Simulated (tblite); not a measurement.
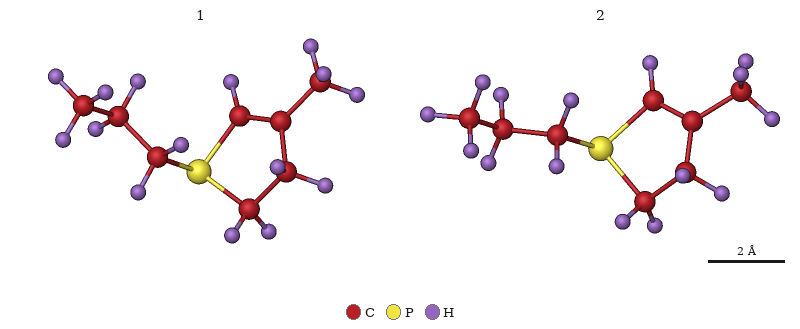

Two geometries of C₈H₁₅P, drawn at one scale. One is the start of a relaxation, the other its converged end. A ball-and-stick model, seen face on.

Level of theory: GFN2-xTB geometry optimisation, gas phase (tblite 0.8.0). 

**Which of the two is the end point?**

Structure 1 is the relaxed one. Over 206 geometry steps the energy falls by 0.998 eV. The atom that moves furthest after the best rigid fit is an H atom (1.24 Å). By element the largest moves are H 1.24 Å, P 0.64 Å, C 0.61 Å. Some distances before and after: C–C 1.434 → 1.504 Å, C–C 1.477 → 1.531 Å, C–P 1.874 → 1.821 Å, C–H 1.139 → 1.088 Å. Among the angles between lasting bonds that change: C–P–C 107.9° → 98.4°, C–P–C 107.3° → 98.0°, C–C–H 118.4° → 110.1°. Groups turn about C–P by about 55°, C–C by about 25°.

Timing: the GFN2-xTB geometry optimisation behind this (24 atoms in its input) took 1.6 s of wall time on one thread of Arm Neoverse V2, with a peak memory of 0.18 GiB. The host was shared, so the time is rough.
